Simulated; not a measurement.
# What a change does: single-point calculation on ReS

System: ReS (4 atoms in the cell).
Method of the first run: DFT PBE, scalar-relativistic, plane waves, PAW, spin-polarised.

The structure was built on a prototype by a generator; it need not be a known phase. Text and figures count atoms from 1; the logs count them from 0 in places.

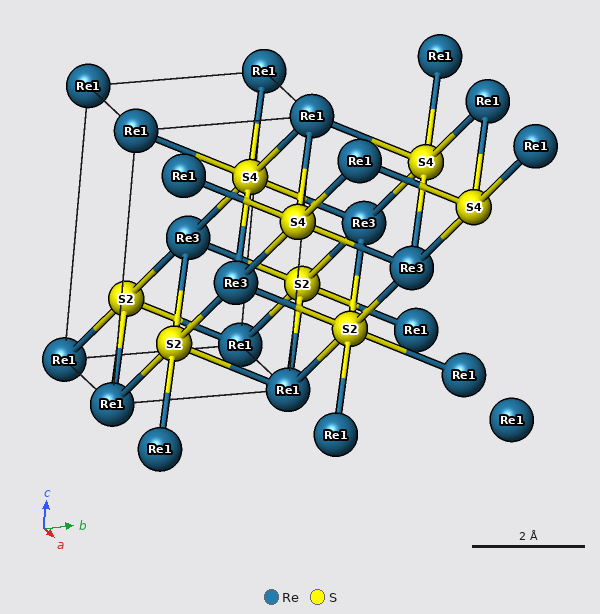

Fig. 1: The structure (ball-and-stick view of the reduced cell, repeated 2 × 2 × 1, seen slightly off an axis; atoms are numbered from 1 in the order of the input). An atom can appear more than once, as a periodic image. Near neighbours in the periodic cell (some may lie outside the picture): Re has 6 S at 2.34 Å; S has 6 Re at 2.34 Å.

### The input, the first run
```yaml
crystal:
  lattice:
    - [0.0, 2.3409994631, 2.3409994631]
    - [2.3409994631, 0.0, 2.3409994631]
    - [4.6819989261, 4.6819989261, 0.0]
  atoms:
    - { symbol: Re, position: [0.0, 0.0, 0.0], spin: 2.0 }
    - { symbol: S, position: [0.5, 0.5, 0.25] }
    - { symbol: Re, position: [0.0, 0.0, 0.5], spin: -2.0 }
    - { symbol: S, position: [0.5, 0.5, 0.75] }
basis:
  ecutwfc: 420
kpoints:
  mp_grid: { grid: [14, 14, 7] }
hamiltonian:
  xc: pbe
scf:
  occupations: { method: gaussian, width: 0.1 }
output:
  forces: true
  stress: true
  eigenvalues: true
  populations: true
magnetization:
  spin_polarized: true
```

Command:
```bash
dft run input.yaml --threads 1 --pin off --max-ram 2560MiB --backend cpu --events-out ev --progress --plain --runs-dir out
```

Hardware: 1 thread of Intel Xeon @ 2.50GHz (Skylake/Cascade Lake), 189 GiB of memory available, shared host.

### Output, shortened to warnings, some set-up lines, iterations and results (the first run)
```
WARN: the starting moments were not kept: the SCF closed with an absolute magnetisation of 6.2e-7 μB, where they sum to 4 μB in size (2 sites). That is at most 0.1 of that sum. Measured as dr2_m measures the in/out step, that magnetisation stands 6.8e-14 eV from none, at or under the dr2_threshold of 1.0e-7 eV: it is no larger than a step whose dr2_m would equal this threshold. The system may …
Basis set: ecut = 420 eV, 1033 PW (Γ), exchange–correlation on 48×48×90 points (8 copies of the dense FFT grid, shifted against one another)
Symmetry: 12 space group operations
k-points: 144 of 1372
Initial density: superposition of atomic densities (chi_scale 0.1, normalization cell)
[...]
SCF iter   1: F=—  HF=-23534.949558 eV  |F-HF|=—  |Δ(HF+E_count)|=         —  Δρ=4.79e-2 (↑4.79e-2 ↓4.79e-2)  dr2=6.17e-1  dr2_m=9.15e-1  M=0.000 μB ∫|m|=1.047 μB  β_m=0.30  …
SCF iter   2: F=—  HF=-23534.845669 eV  |F-HF|=—  |Δ(HF+E_count)|=   1.04e-1  Δρ=3.49e-2 (↑3.49e-2 ↓3.49e-2)  dr2=2.22e-1  dr2_m=4.95e-1  M=-0.000 μB ∫|m|=0.935 μB  β_m=0.65  …
SCF iter   3: F=—  HF=-23535.242225 eV  |F-HF|=—  |Δ(HF+E_count)|=   3.97e-1  Δρ=8.14e-3 (↑8.14e-3 ↓8.14e-3)  dr2=3.32e-2  dr2_m=2.46e-2  M=-0.000 μB ∫|m|=0.458 μB  β_m=0.82  …
SCF iter   4: F=—  HF=-23535.250647 eV  |F-HF|=—  |Δ(HF+E_count)|=   8.42e-3  Δρ=1.83e-3 (↑1.83e-3 ↓1.83e-3)  dr2=4.36e-3  dr2_m=5.83e-4  M=-0.000 μB ∫|m|=0.107 μB  β_m=0.91  …
SCF iter   5: F=—  HF=-23535.264682 eV  |F-HF|=—  |Δ(HF+E_count)|=   1.40e-2  Δρ=1.31e-3 (↑1.31e-3 ↓1.31e-3)  dr2=5.04e-4  dr2_m=7.13e-4  M=-0.000 μB ∫|m|=0.086 μB  β_m=0.96  …
SCF iter   6: F=—  HF=-23535.265290 eV  |F-HF|=—  |Δ(HF+E_count)|=   6.08e-4  Δρ=3.48e-4 (↑3.48e-4 ↓3.48e-4)  dr2=1.39e-5  dr2_m=5.23e-5  M=0.000 μB ∫|m|=0.024 μB  β_m=0.98  …
SCF iter   7: F=—  HF=-23535.265313 eV  |F-HF|=—  |Δ(HF+E_count)|=   2.32e-5  Δρ=5.02e-5 (↑5.02e-5 ↓4.98e-5)  dr2=2.09e-6  dr2_m=6.09e-7  M=0.000 μB ∫|m|=0.003 μB  β_m=0.99  …
SCF iter   8: F=—  HF=-23535.265314 eV  |F-HF|=—  |Δ(HF+E_count)|=   1.38e-6  Δρ=1.31e-5 (↑1.31e-5 ↓1.30e-5)  dr2=2.96e-7  dr2_m=2.52e-8  M=0.000 μB ∫|m|=0.001 μB  β_m=0.99  …
SCF iter   9: F=—  HF=-23535.265314 eV  |F-HF|=—  |Δ(HF+E_count)|=   1.96e-8  Δρ=3.45e-6 (↑3.45e-6 ↓3.35e-6)  dr2=2.53e-8  dr2_m=6.28e-10  M=0.000 μB ∫|m|=0.000 μB  β_m=1.00  …
SCF iter  10: F=—  HF=-23535.265314 eV  |F-HF|=—  |Δ(HF+E_count)|=   9.46e-9  Δρ=6.27e-7 (↑5.77e-7 ↓6.27e-7)  dr2=3.53e-10  dr2_m=9.77e-11  M=0.000 μB ∫|m|=0.000 μB  β_m=1.00 …
SCF iter  11: F=-23535.265314 eV  HF=-23535.265314 eV  |F-HF|=2.33e-10  |Δ(HF+E_count)|=  2.22e-10  Δρ=2.17e-7 (↑2.17e-7 ↓2.05e-7)  dr2=2.56e-10  dr2_m=2.19e-13  M=0.000 μB …
SCF 1 converged in 11 iterations: F = -23535.265314 eV  dr2 = 2.56e-10
WARN: the starting moments were not kept: the SCF closed with an absolute magnetisation of 6.2e-7 μB, where they sum to 4 μB in size (2 sites). That is at most 0.1 of that sum. Measured as dr2_m measures the in/out step, that magnetisation stands 6.8e-14 eV from none, at or under the dr2_threshold …
SCF converged after 11 iterations
Magnetization: 0.0000 μB (21.0000 up, 21.0000 down)
Absolute magnetization: 0.0000 μB (∫|ρ↑−ρ↓|, with the PAW one-centre terms)
Spin contamination: 0.0000 ħ² per cell (⟨S²⟩ above its minimum at these occupations)
Per-site moments (μB) at R_I (Å): [(2.051190154542586e-7, 0.9656622785218749), (6.213244102568472e-9, 0.9656622785218749), (-3.367023852077555e-8, 0.9656622785218749), (6.213244103379203e-9, 0.9656622785218749)]
Free energy (F): -23535.265314 eV
Harris-Foulkes:  -23535.265314 eV  (|F-HF|=2.33e-10)
Internal energy: -23535.237456 eV  (E = F + TS)
E sigma→0 (E₀):  -23535.251385 eV
Entropy (-TS):   -0.027858 eV (-6.965 meV/atom)
Fermi energy:    21.500387 eV
--- Per-component energies (eV) ---
  E_band       = -98.869342
  E_kinetic    = 1329.747704
  E_local      = -1924.634236  (includes V_loc(G=0)·N_el)
  E_nonlocal   = 160.617308
  E_hartree    = 714.752684
  E_xc         = -1010.094705
  E_vxc        = -794.471547  (∫ρ·V_xc dr)
[...]
```

For the second run the input was changed thus:
```diff
-    - [0.0, 2.3409994631, 2.3409994631]
-    - [2.3409994631, 0.0, 2.3409994631]
-    - [4.6819989261, 4.6819989261, 0.0]
+    - [0.0, 2.4284299179, 2.4284299179]
+    - [2.4284299179, 0.0, 2.4284299179]
+    - [4.8568598359, 4.8568598359, 0.0]
```

Predict how the results change.

With the same functional and potentials, the second run lies 226.2 meV per atom lower. The pressure goes from 42.91 to 8.94 GPa. The volume per atom goes from 12.83 to 14.32 Å³. The plane waves at Γ go from 1033 to 1105. On the same kind of shared host the second run took about 1.4 times as long.

### Output, shortened to warnings, some set-up lines, iterations and results (the second run)
```
WARN: the starting moments were not kept: the SCF closed with an absolute magnetisation of 8.1e-5 μB, where they sum to 4 μB in size (2 sites). That is at most 0.1 of that sum. Measured as dr2_m measures the in/out step, that magnetisation stands 1.0e-9 eV from none, at or under the dr2_threshold of 1.0e-7 eV: it is no larger than a step whose dr2_m would equal this threshold. The system may hold …
Basis set: ecut = 420 eV, 1105 PW (Γ), exchange–correlation on 48×48×96 points (8 copies of the dense FFT grid, shifted against one another)
Symmetry: 12 space group operations
k-points: 144 of 1372
Initial density: superposition of atomic densities (chi_scale 0.1, normalization cell)
[...]
SCF iter   1: F=—  HF=-23535.913334 eV  |F-HF|=—  |Δ(HF+E_count)|=         —  Δρ=3.74e-2 (↑3.74e-2 ↓3.74e-2)  dr2=4.53e-1  dr2_m=5.89e-1  M=0.000 μB ∫|m|=1.606 μB  β_m=0.30  …
SCF iter   2: F=—  HF=-23535.864882 eV  |F-HF|=—  |Δ(HF+E_count)|=   4.85e-2  Δρ=2.71e-2 (↑2.71e-2 ↓2.71e-2)  dr2=1.72e-1  dr2_m=3.13e-1  M=0.000 μB ∫|m|=1.527 μB  β_m=0.65  …
SCF iter   3: F=—  HF=-23536.147589 eV  |F-HF|=—  |Δ(HF+E_count)|=   2.83e-1  Δρ=5.72e-3 (↑5.72e-3 ↓5.72e-3)  dr2=2.33e-2  dr2_m=1.22e-2  M=0.000 μB ∫|m|=1.188 μB  β_m=0.82  …
SCF iter   4: F=—  HF=-23536.158637 eV  |F-HF|=—  |Δ(HF+E_count)|=   1.10e-2  Δρ=2.45e-3 (↑2.45e-3 ↓2.45e-3)  dr2=2.77e-3  dr2_m=2.51e-3  M=0.000 μB ∫|m|=0.880 μB  β_m=0.91  …
SCF iter   5: F=—  HF=-23536.166463 eV  |F-HF|=—  |Δ(HF+E_count)|=   7.83e-3  Δρ=2.12e-3 (↑2.12e-3 ↓2.12e-3)  dr2=3.98e-4  dr2_m=2.28e-3  M=0.000 μB ∫|m|=0.762 μB  β_m=0.96  …
[... 26 lines ...]
SCF iter  18: F=-23536.169919 eV  HF=-23536.169919 eV  |F-HF|=9.36e-9  |Δ(HF+E_count)|=   7.96e-7  Δρ=9.30e-6 (↑9.30e-6 ↓9.18e-6)  dr2=4.79e-8  dr2_m=2.58e-8  M=-0.000 μB …
SCF iter  19: F=-23536.169920 eV  HF=-23536.169920 eV  |F-HF|=2.84e-9  |Δ(HF+E_count)|=   1.97e-7  Δρ=2.77e-6 (↑2.75e-6 ↓2.77e-6)  dr2=8.57e-9  dr2_m=8.78e-10  M=-0.000 μB …
SCF iter  20: F=-23536.169920 eV  HF=-23536.169920 eV  |F-HF|=1.13e-10  |Δ(HF+E_count)|=   1.30e-9  Δρ=4.68e-7 (↑4.62e-7 ↓4.68e-7)  dr2=4.98e-11  dr2_m=9.94e-11  M=-0.000 μB …
SCF iter  21: F=-23536.169920 eV  HF=-23536.169920 eV  |F-HF|=7.28e-12  |Δ(HF+E_count)|=  3.60e-10  Δρ=6.62e-8 (↑6.24e-8 ↓6.62e-8)  dr2=2.96e-12  dr2_m=1.35e-12  M=-0.000 μB …
SCF 2 converged in 21 iterations: F = -23536.169920 eV  dr2 = 2.96e-12
WARN: the starting moments were not kept: the SCF closed with an absolute magnetisation of 8.1e-5 μB, where they sum to 4 μB in size (2 sites). That is at most 0.1 of that sum. Measured as dr2_m measures the in/out step, that magnetisation stands 1.0e-9 eV from none, at or under the dr2_threshold …
SCF converged after 13 iterations
Magnetization: 0.0000 μB (21.0000 up, 21.0000 down)
Absolute magnetization: 0.0001 μB (∫|ρ↑−ρ↓|, with the PAW one-centre terms)
Spin contamination: 0.0000 ħ² per cell (⟨S²⟩ above its minimum at these occupations)
Per-site moments (μB) at R_I (Å): [(2.9693325226881154e-5, 1.001727341140625), (-5.200217639303148e-22, 1.001727341140625), (-2.9693325226881154e-5, 1.001727341140625), (2.321504204975292e-22, 1.001727341140625)]
Free energy (F): -23536.169920 eV
Harris-Foulkes:  -23536.169920 eV  (|F-HF|=4.00e-11)
Internal energy: -23536.137845 eV  (E = F + TS)
E sigma→0 (E₀):  -23536.153882 eV
Entropy (-TS):   -0.032075 eV (-8.019 meV/atom)
Fermi energy:    18.835922 eV
--- Per-component energies (eV) ---
  E_band       = -194.676625
  E_kinetic    = 1309.662258
  E_local      = -2125.024391  (includes V_loc(G=0)·N_el)
  E_nonlocal   = 161.229814
  E_hartree    = 771.548555
  E_xc         = -1002.975276
  E_vxc        = -785.109202  (∫ρ·V_xc dr)
[...]
```

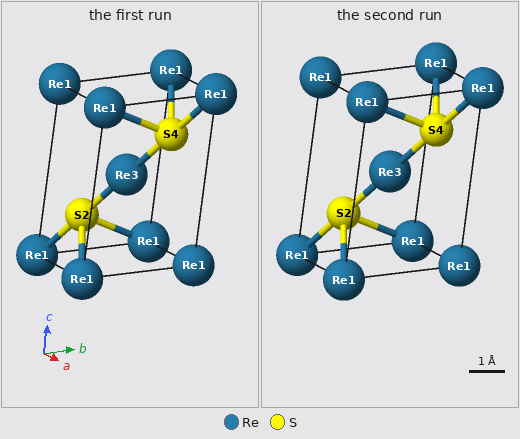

Fig. 2: The two input geometries at one scale (ball-and-stick view of the reduced cell, seen slightly off an axis). The atoms keep their places relative to the cell (all moves are under 0.005 Å). The drawn cell changes as follows: a = b 3.311 → 3.434 Å (+3.7 %), c 5.734 → 5.948 Å (+3.7 %); the volume changes by +11.6 %. Among the contacts that change: Re1–S2 2.341 → 2.428 Å.

### The two runs side by side

| quantity | the first run | the second run |
| --- | --- | --- |
| outcome | converged | converged |
| free energy per atom (eV) | −5883.8163 | −5884.0425 |
| energy per atom, smearing taken to zero (eV) | −5883.8128 | −5884.0385 |
| gap on the mesh (eV) | 0.00 | 0.00 |
| net moment of the cell (μB) | 0.00 | 0.00 |
| absolute moment of the cell (μB) | 0.00 | 0.00 |
| pressure (GPa) | 42.91 | 8.94 |
| volume per atom (Å³) | 12.83 | 14.32 |
| largest force (eV/Å) | 0.000 | 0.000 |
| SCF iterations | 11 | – |
| irreducible k-points | 144 | 144 |
| plane waves at Γ | 1033 | 1105 |
| wall time (shared host) | 2.9 min | 4.1 min |

For both runs: Warnings: some starting moments were not kept. Spin–orbit coupling is left out, which matters for Re. For the first run: The cell is under a pressure of 43 GPa at this level, so it is not at its equilibrium volume. For the second run: The cell is under a pressure of 8.9 GPa at this level, so it is not at its equilibrium volume.
